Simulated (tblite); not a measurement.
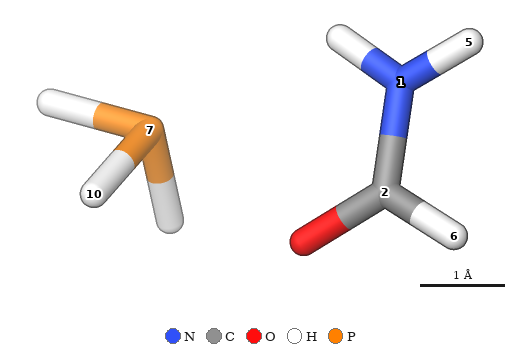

**Figure 1.** The structure as given in the input (stick view, seen at a tilt; atoms are numbered from 1 in the order of the input).

# CH6NOP: molecular dynamics

The run: molecular dynamics of CH6NOP, SMILES NC=O.P. Method and program: GFN2-xTB Langevin dynamics, gas phase (tblite 0.8.0).

The program's output
```
t/fs     T/K      E/eV
    0.0   310.8   -399.62611
   75.0   205.8   -399.34085
  150.0   348.8   -399.43031
  225.0   355.3   -399.29307
  300.0   365.6   -399.31140
  375.0   405.3   -399.44961
  450.0   299.5   -399.31694
  525.0   380.5   -399.30094
  600.0   209.6   -399.04140
  675.0   300.0   -399.24197
  750.0   258.7   -398.86897
  825.0   382.7   -399.17206
  900.0   341.8   -399.04073
  975.0   399.3   -399.14204
 1050.0   409.1   -399.08285
 1125.0   402.9   -399.20487
 1200.0   479.4   -399.24749
 1275.0   443.0   -399.23961
 1350.0   379.2   -399.21047
 1425.0   340.8   -399.22874
 1500.0   247.9   -399.12895
```

Trajectory as extended XYZ (Å, eV, eV/Å), 21 frames, from step=0 to step=3000
```
10
Properties=species:S:1:pos:R:3:forces:R:3 step=0 time_fs=0.0 energy=-399.62611 temperature=310.8
N     0.4701    1.6255   -0.3775    0.0010   0.0010   0.0000
C    -0.7264    1.1375   -0.7111   -0.0020  -0.0020   0.0010
O    -1.1013    0.0158   -0.4622    0.0010   0.0020  -0.0010
H     1.0927    0.9991    0.1154    0.0000   0.0000  -0.0010
H     0.7638    2.5604   -0.5947    0.0000  -0.0010   0.0010
H    -1.3678    1.8584   -1.2476    0.0000  -0.0010   0.0010
P     0.4959   -1.5522    0.7654   -0.0020  -0.0020   0.0000
H     1.0220   -2.6885    1.3848    0.0000   0.0010   0.0000
H    -0.6995   -1.6718    1.4437    0.0020   0.0010  -0.0020
H     0.0506   -2.2842   -0.3161    0.0000   0.0010   0.0020
10
Properties=species:S:1:pos:R:3:forces:R:3 step=150 time_fs=75.0 energy=-399.34085 temperature=205.8
N     0.3456    1.7721   -0.4142    0.7960   1.4620  -0.2040
C    -0.7753    1.1782   -0.6927   -0.8100  -2.3770   0.4790
O    -0.9968    0.0165   -0.4035   -0.4720   0.1170  -0.2540
H     1.0886    1.2629    0.0132    0.3830  -0.1890   0.2070
H     0.4230    2.6984   -0.7755    0.6950   0.4680   0.1560
H    -1.5066    1.7890   -1.1826   -0.6900   0.5010  -0.4510
P     0.4069   -1.6237    0.7604   -0.8680  -1.6000   0.1390
H     0.9029   -2.8582    1.3363   -0.2180   0.7770   0.1870
H    -0.9248   -1.8005    1.3005    1.1130   0.1430  -0.1880
H     0.0599   -2.4696   -0.3111    0.0710   0.6960  -0.0710
10
Properties=species:S:1:pos:R:3:forces:R:3 step=300 time_fs=150.0 energy=-399.43031 temperature=348.8
N     0.0343    1.8401   -0.2945    1.3810   0.3100   0.1500
C    -0.9033    1.0516   -0.8106    0.2900  -1.2090   0.9990
O    -0.9475   -0.1510   -0.6294   -0.1750   0.5780  -0.3270
H     0.8164    1.3466    0.1544   -0.4320   0.3010  -0.2170
H     0.2310    2.7820   -0.6293   -0.2870  -0.4440   0.2100
H    -1.7023    1.5954   -1.2515   -0.9110   0.5040  -0.8470
P     0.2911   -1.7443    0.7642   -0.1450  -0.6650  -0.3720
H     0.6876   -2.9271    1.4791   -0.3020   0.3780  -0.4330
H    -0.9620   -1.7290    1.3875    0.2310  -0.0750  -0.2080
H    -0.1710   -2.4434   -0.4111    0.3490   0.3220   1.0450
10
Properties=species:S:1:pos:R:3:forces:R:3 step=450 time_fs=225.0 energy=-399.29307 temperature=355.3
N    -0.2980    1.7857   -0.0766   -0.4510  -2.7380  -0.4670
C    -1.1717    1.1141   -0.9226    0.8610   0.9100   0.4680
O    -1.2884   -0.0948   -1.0400    0.2940   1.8560   0.4620
H     0.2814    1.1420    0.4664   -0.1870   0.2170  -0.0870
H    -0.1370    2.7467    0.1216   -0.4370   0.4070  -0.4180
H    -1.7151    1.8849   -1.5296   -0.0820  -0.6900   0.1210
P    -0.0604   -1.7034    0.6678   -0.7950  -0.2330   1.5790
H     0.2917   -2.8582    1.4299    0.0690   0.3500  -0.4780
H    -1.1403   -1.5272    1.6504    0.8260   0.1910  -0.9070
H    -0.8995   -2.4091   -0.1442   -0.0980  -0.2700  -0.2730
10
Properties=species:S:1:pos:R:3:forces:R:3 step=600 time_fs=300.0 energy=-399.31140 temperature=365.6
N    -0.5135    1.8335    0.1154   -0.9160  -0.2550  -1.2060
C    -1.1772    1.4634   -0.9978    0.2970   0.2400   0.7490
O    -1.8407    0.4682   -1.1113    0.0060  -0.1630  -0.0650
H    -0.5248    1.2578    0.8975   -0.0480  -1.2150   1.3810
H     0.0892    2.5961    0.1272    0.9300   1.2830  -0.0560
H    -1.0436    2.2472   -1.7403   -0.2150   0.0360  -0.7430
P    -0.4753   -1.4543    0.2806   -0.1380  -0.1340   1.0310
H     0.1988   -2.5706    0.9215   -0.6480   0.6240  -0.3000
H    -1.4152   -1.2205    1.4000    0.7670  -0.4730  -1.0240
H    -1.3258   -2.2777   -0.4475   -0.0360   0.0570   0.2320
10
Properties=species:S:1:pos:R:3:forces:R:3 step=750 time_fs=375.0 energy=-399.44961 temperature=405.3
N    -0.6906    2.3515    0.0239   -0.6850  -2.1610   1.0200
C    -1.6185    1.8742   -0.8527    1.3540   0.5690   0.5790
O    -2.0451    0.7494   -0.8327   -0.2870   0.2200  -0.1050
H    -0.4384    1.7070    0.8222   -0.2550   0.9490  -1.3080
H    -0.2335    3.2249   -0.0315    0.1700   0.6590  -0.1170
H    -1.8497    2.6511   -1.6038   -0.2910  -0.2820  -0.0980
P    -0.9426   -1.3727   -0.0124   -0.0590  -0.8150  -0.4710
H    -0.6911   -2.7848    0.2036   -0.0510   0.8110  -0.2600
H    -2.2870   -1.5763    0.2229   -0.0650   0.0860   0.0600
H    -1.1198   -1.5292   -1.4145    0.1680  -0.0360   0.7000
10
Properties=species:S:1:pos:R:3:forces:R:3 step=900 time_fs=450.0 energy=-399.31694 temperature=299.5
N    -0.7126    2.6656    0.1226    0.1210  -1.0450  -0.3370
C    -1.8724    2.3443   -0.5563    2.0560  -0.4310   1.5300
O    -2.2513    1.2116   -0.6601   -0.2820  -0.1560  -0.3350
H    -0.0423    1.9154    0.3975   -1.0840   0.6520  -0.3460
H    -0.2986    3.5771    0.1099   -0.1560   0.2730  -0.0840
H    -2.3869    3.2288   -0.8690   -0.5790   0.5900  -0.4110
P    -1.1635   -1.3239   -0.1996   -0.3770  -0.9360  -1.0370
H    -1.0549   -2.7623   -0.4314   -0.0870   0.9990   0.2910
H    -2.1779   -1.2172   -1.1985    0.6130  -0.0610   0.5920
H    -0.1260   -1.1250   -1.1310   -0.2230   0.1150   0.1370
10
Properties=species:S:1:pos:R:3:forces:R:3 step=1050 time_fs=525.0 energy=-399.30094 temperature=380.5
N    -0.6909    2.6678    0.3241   -0.3810  -1.3100  -0.4820
C    -1.8359    2.4170   -0.3608    0.3620   0.7860   0.6290
O    -2.2294    1.3375   -0.6996    0.0140  -0.1820  -0.2300
H    -0.1082    1.8967    0.6399   -0.3070   0.0840  -0.2100
H    -0.4861    3.5439    0.7143    0.1440   1.0680   0.3060
H    -2.3943    3.3741   -0.5555    0.1880  -0.5140  -0.0390
P    -1.3294   -1.0690   -0.3816    1.1850  -0.9520  -0.4800
H    -0.6075   -2.4149   -0.4348   -0.7840   1.4180  -0.0920
H    -1.2807   -0.8832   -1.7970    0.0470  -0.1760   0.7270
H    -0.0739   -0.4144   -0.1931   -0.4670  -0.2220  -0.1290
10
Properties=species:S:1:pos:R:3:forces:R:3 step=1200 time_fs=600.0 energy=-399.04140 temperature=209.6
N    -0.6710    2.5133    0.7016    2.0950  -1.4540   1.6980
C    -1.6862    2.3801   -0.0837   -3.1680   2.9450  -1.4180
O    -1.9872    1.5018   -0.8407    0.0710  -0.5930   0.1470
H    -0.2583    1.5605    0.8214    0.3420   1.2280   0.3410
H    -0.5138    3.2851    1.3593   -0.1920  -0.8130  -0.5480
H    -2.3353    3.3843   -0.0714    0.6380  -1.2170  -0.1630
P    -1.2877   -0.9466   -0.3317    1.5780  -0.5740   0.0670
H    -0.3195   -2.0699   -0.4973   -1.0440   0.8420   0.2080
H    -1.4216   -0.8225   -1.6899   -0.0100   0.0620  -0.2470
H    -0.1783   -0.0595   -0.2756   -0.3110  -0.4270  -0.0840
10
Properties=species:S:1:pos:R:3:forces:R:3 step=1350 time_fs=675.0 energy=-399.24197 temperature=300.0
N    -0.8213    2.0962    0.8179   -0.5390   2.4400   1.0650
C    -1.6606    2.5462   -0.1223   -0.7450  -1.5590  -1.9820
O    -1.9863    1.8756   -1.1170    0.7160   1.5200   1.9460
H    -0.2442    1.3551    0.5654    0.9520  -1.5320  -0.2190
H    -0.5365    2.7500    1.5636   -0.1300  -0.7520  -0.6360
H    -2.0669    3.5436    0.0927   -0.2050  -0.0190  -0.1060
P    -0.8672   -0.8967   -0.4271   -1.1500  -0.7810  -1.1530
H    -1.2896   -2.2361   -0.1365    0.2690   0.6590  -0.0860
H    -2.1003   -0.6191   -1.1469    1.0580  -0.2100   0.6620
H    -0.2193   -1.3386   -1.6179   -0.2260   0.2340   0.5090
10
Properties=species:S:1:pos:R:3:forces:R:3 step=1500 time_fs=750.0 energy=-398.86897 temperature=258.7
N    -0.8120    1.9709    0.8719    0.7020   0.4170  -0.3600
C    -1.6680    2.5667   -0.0311    0.5730  -3.4650  -2.8160
O    -1.9370    2.0226   -1.1435    0.5920   1.9440   3.5020
H    -0.1970    1.1203    0.6396   -1.4060   1.6160   0.0560
H    -0.3948    2.6237    1.5475   -0.3280  -0.6860  -0.2770
H    -2.1223    3.4771    0.3354   -0.1270   0.2610  -0.0460
P    -0.7501   -1.0317   -0.4759   -0.8540  -2.0320  -0.6680
H    -1.6970   -2.1068   -0.0243    1.2770   0.8010  -0.3640
H    -1.8769   -0.3743   -0.8724   -0.1140   0.5190  -0.3690
H    -0.5204   -1.6730   -1.8070   -0.3160   0.6250   1.3420
10
Properties=species:S:1:pos:R:3:forces:R:3 step=1650 time_fs=825.0 energy=-399.17206 temperature=382.7
N    -0.7274    2.2977    0.8875   -0.2900  -1.5460  -1.0740
C    -1.6951    2.4181   -0.0040   -0.3800  -2.0990  -2.5570
O    -1.8349    1.6571   -0.9738    0.1670   1.1530   1.7200
H    -0.0874    1.5584    0.6987    0.5500  -0.5070  -0.0040
H    -0.4828    3.0218    1.4565    0.6630   1.9210   1.7930
H    -2.3896    3.2003    0.1969   -0.6990   0.9050   0.1110
P    -0.8174   -1.0337   -0.2994   -0.5930  -0.5680  -0.9420
H    -0.7752   -2.2928    0.3463   -0.2200   0.2940  -0.2100
H    -2.1805   -1.2062   -0.8480    1.4110  -0.0090   0.4980
H    -0.1400   -1.6100   -1.4484   -0.6090   0.4560   0.6640
10
Properties=species:S:1:pos:R:3:forces:R:3 step=1800 time_fs=900.0 energy=-399.04073 temperature=341.8
N    -0.7985    2.5434    0.8986   -0.4480  -2.1490  -2.2220
C    -1.5457    2.3510   -0.1907   -0.1220  -2.4880  -0.8850
O    -1.6756    1.2615   -0.7715    0.0870   2.0010   1.2580
H    -0.3170    1.7127    1.1413    0.5510  -0.5750   0.7590
H    -0.8360    3.3446    1.4044    0.1070   2.3600   1.6200
H    -2.0479    3.2031   -0.5738   -0.5580   1.1270  -0.3280
P    -0.8173   -0.9986   -0.0552    1.1550  -0.1110  -1.9650
H    -0.2395   -2.2539   -0.5946   -0.6850   0.8410   0.6490
H    -2.1072   -1.2456   -0.5932    0.6490   0.1240  -0.0890
H    -0.2035   -0.2622   -1.2175   -0.7350  -1.1290   1.2040
10
Properties=species:S:1:pos:R:3:forces:R:3 step=1950 time_fs=975.0 energy=-399.14204 temperature=399.3
N    -1.0933    2.8084    0.7501   -0.3360  -2.7330   0.0140
C    -1.4408    2.4410   -0.4985   -0.3710  -0.1640  -0.7060
O    -1.6287    1.3241   -0.9187    0.2600   0.0290   0.5140
H    -1.1656    2.1735    1.5622    0.1730   0.1510  -1.0250
H    -1.0887    3.7326    0.9865    0.0750   2.6660   0.5590
H    -1.5705    3.3054   -1.2176    0.2980  -0.2130   0.6610
P    -0.7780   -1.2798    0.0828   -0.7500  -1.7670   0.0890
H    -0.5479   -2.7778    0.3042   -0.0240   1.7570  -0.2320
H    -1.5950   -1.6126   -1.0075   -0.1170   0.2570   0.3890
H     0.2405   -1.1519   -0.8052    0.7910   0.0170  -0.2620
10
Properties=species:S:1:pos:R:3:forces:R:3 step=2100 time_fs=1050.0 energy=-399.08285 temperature=409.1
N    -1.2445    2.8116    0.6216    0.6820   0.9210   1.4480
C    -1.3028    2.4262   -0.6691   -0.0460  -0.2240  -0.1610
O    -1.2246    1.3027   -1.1031   -0.0420   0.4200   0.3090
H    -0.9213    2.2970    1.4851   -0.5940   0.0610  -1.8090
H    -1.2000    3.8224    0.8075   -0.1710  -0.6960  -0.2500
H    -1.4906    3.3096   -1.3521    0.0920  -0.4920   0.4700
P    -1.0102   -1.3730    0.0447   -0.2090  -0.8830   1.1740
H    -0.2246   -2.5170   -0.2559   -0.8680   0.1070  -0.1190
H    -1.7844   -1.2506   -1.0654   -0.2420  -0.5300  -0.4850
H    -0.0780   -0.6848   -0.5580    1.3980   1.3170  -0.5770
10
Properties=species:S:1:pos:R:3:forces:R:3 step=2250 time_fs=1125.0 energy=-399.20487 temperature=402.9
N    -1.6747    2.7547    0.5290   -0.8420   1.9670  -1.6020
C    -1.4671    2.3520   -0.7518    0.1730  -0.1530  -0.5140
O    -0.9926    1.2622   -1.0764   -0.9990   2.2490   0.6500
H    -1.4366    2.1095    1.2020    0.5380  -1.5760   1.7570
H    -2.1209    3.6412    0.8673    0.6800  -1.2900  -0.9230
H    -1.7767    3.2015   -1.4936    0.4740  -1.3430   0.6980
P    -1.0072   -1.3361   -0.0797    0.2350   1.0600  -1.0900
H    -0.8951   -2.6424   -0.3921    0.0720  -1.0950   0.1330
H    -1.5127   -1.1376   -1.4012    0.3550   0.1250   0.7990
H     0.3535   -1.1380   -0.4426   -0.6860   0.0560   0.0910
10
Properties=species:S:1:pos:R:3:forces:R:3 step=2400 time_fs=1200.0 energy=-399.24749 temperature=479.4
N    -2.1041    2.3987    0.4918   -1.9870   0.5460   1.3750
C    -1.3832    2.2054   -0.6191    0.0890   0.8060   0.2250
O    -1.1041    1.1163   -1.0384    0.0760   0.0300  -0.6670
H    -2.6886    1.6262    0.9484    1.5010   1.0680  -1.0860
H    -2.4350    3.3366    0.8167    0.6650  -1.1040  -0.6320
H    -0.9883    3.1607   -1.1206   -0.4410  -0.8240   0.6460
P    -0.8229   -1.0215   -0.1365   -0.7470   0.4690   0.3230
H    -0.6727   -2.3723   -0.0709    0.5420  -0.7980  -0.0280
H    -1.8887   -1.2416   -0.9780   -0.3340   0.1790   0.0800
H    -0.0425   -0.8004   -1.2199    0.6360  -0.3710  -0.2350
10
Properties=species:S:1:pos:R:3:forces:R:3 step=2550 time_fs=1275.0 energy=-399.23961 temperature=443.0
N    -2.4101    2.0131    0.3888    0.3890   0.0840  -0.0020
C    -1.3013    2.0354   -0.3947   -2.2010  -0.5050   0.9490
O    -1.1513    1.2920   -1.3026    0.7630  -1.2590  -1.5660
H    -2.9972    1.2107    0.4591   -0.2570  -0.5030  -0.4220
H    -2.4060    2.5578    1.2109   -0.0360   0.6570   0.8160
H    -0.6760    2.8193   -0.1113    1.3980   1.5480   0.2370
P    -0.4561   -0.9485   -0.0449    0.2700  -0.1040   1.0670
H    -0.2553   -2.2832    0.3463   -0.3080   0.2540   0.0700
H    -1.7429   -1.1456   -0.4933    0.0920  -0.2920  -0.3760
H     0.2483   -1.2347   -1.1678   -0.1100   0.1200  -0.7730
10
Properties=species:S:1:pos:R:3:forces:R:3 step=2700 time_fs=1350.0 energy=-399.21047 temperature=379.2
N    -2.1129    1.8389    0.6914    0.0870  -0.3550  -0.9090
C    -1.3061    2.0320   -0.3867    0.7650   1.1090   2.6040
O    -1.3891    1.4217   -1.3996   -0.0220  -0.4500  -1.0260
H    -2.6442    1.0106    0.5282   -0.8160  -0.3500   0.3890
H    -2.0924    2.2430    1.6109    0.2980   0.0820  -0.2550
H    -0.5009    2.7604   -0.0883   -0.3090  -0.0060  -0.7750
P    -0.0074   -0.7229    0.0368   -0.0790  -0.0630  -0.6990
H     0.5629   -1.9487    0.2427    0.4150  -0.3210   0.2220
H    -1.2180   -1.3590   -0.0392   -0.5360   0.0540   0.2170
H     0.0996   -0.9043   -1.3422    0.1990   0.3010   0.2310
10
Properties=species:S:1:pos:R:3:forces:R:3 step=2850 time_fs=1425.0 energy=-399.22874 temperature=340.8
N    -2.1468    1.6488    0.8443    0.0310  -0.6910  -0.4980
C    -1.6117    2.0699   -0.3322    0.9880   1.9770   2.5680
O    -1.8249    1.5663   -1.3741   -0.0630  -0.5880  -1.6200
H    -2.5476    0.7096    0.7567   -0.0100   0.5710   0.4050
H    -1.8716    1.9871    1.7544    0.0100  -0.0850  -0.2870
H    -0.9419    3.0297   -0.1397   -0.9270  -1.2070  -0.5650
P     0.3332   -0.5438    0.1752    0.0910  -0.6630   0.3440
H     1.2976   -1.5918    0.1343   -0.4980   0.4680  -0.0590
H    -0.6154   -1.3777    0.8148    0.3290   0.2480  -0.1680
H    -0.1875   -0.8464   -1.0664    0.0490  -0.0310  -0.1190
10
Properties=species:S:1:pos:R:3:forces:R:3 step=3000 time_fs=1500.0 energy=-399.12895 temperature=247.9
N    -2.4080    1.5870    0.7745   -0.0510  -0.1540   0.5690
C    -2.1342    2.2721   -0.3450   -0.0550   0.8290   1.3890
O    -2.3062    1.6992   -1.3656    0.1290  -0.1130  -2.5670
H    -2.6993    0.6230    0.6561    0.0680   0.2070  -0.1530
H    -2.2361    1.8551    1.7081    0.2150   0.5430   0.8020
H    -1.8239    3.3774   -0.2303   -0.2770  -1.3230   0.0080
P     0.3605   -0.4093    0.4099   -0.2730   0.1660   1.3360
H     0.9910   -1.3471   -0.3376    0.2100  -0.6210  -0.2650
H    -0.4573   -1.3391    1.1562    0.5150   0.4940  -0.7430
H    -0.5560   -0.1636   -0.5590   -0.4810  -0.0270  -0.3750
```

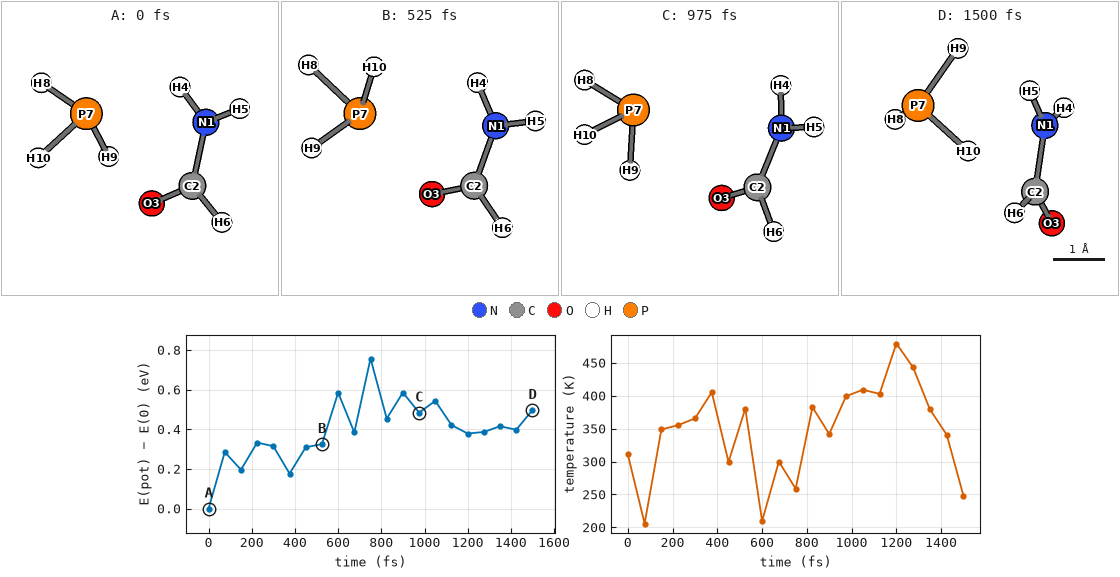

**Figure 2.** Frames of the molecular dynamics (ball-and-stick, seen at a tilt) above the curves, on which the letters mark them. The trajectory kept here has 21 frames over 1500 fs. The temperature starts at 311 K, ranges from 206 to 479 K and averages 371 K over the second half. The potential energy ends 0.497 eV above its first value. After an unweighted best fit of the last frame on the first, the root-mean-square displacement is 1.11 Å, and H9 has moved furthest (2.01 Å).

This output came from the following input.

The input
```
{"job": {"kind": "md", "xc": "GFN2-xTB", "basis": "xTB", "temperature": 300.0, "steps": 3000}, "charge": 0, "multiplicity": 1, "parts": [{"atoms": "0-5", "charge": 0, "multiplicity": 1}, {"atoms": "6-9", "charge": 0, "multiplicity": 1}]}
N      0.998263     0.190504    -0.066151
C     -0.198314    -0.297518    -0.399697
O     -0.573231    -1.419181    -0.150851
H      1.620801    -0.435929     0.426802
H      1.291922     1.125362    -0.283351
H     -0.839714     0.423420    -0.936225
P      1.024003    -2.987159     1.076775
H      1.550073    -4.123452     1.696194
H     -0.171395    -3.106777     1.755104
H      0.578728    -3.719212    -0.004689
```

The first line tells a small driver script what to run in tblite; the rest is the geometry in Å.

Launched with:
```bash
OMP_NUM_THREADS=1 python <driver script> task.json out
```

Summary

```json
{"quantity": "outcome", "value": "finished"}
{"quantity": "mean temperature over the second half", "value": "371 K"}
{"quantity": "trajectory", "value": "21 frames kept, 1500 fs"}
{"quantity": "hardware", "value": "1 CPU thread, shared host"}
{"quantity": "wall time", "value": "11 s"}
{"quantity": "peak memory", "value": "0.35 GiB"}
```

Hardware: one thread of Arm Neoverse V1. The machine was shared with other jobs.
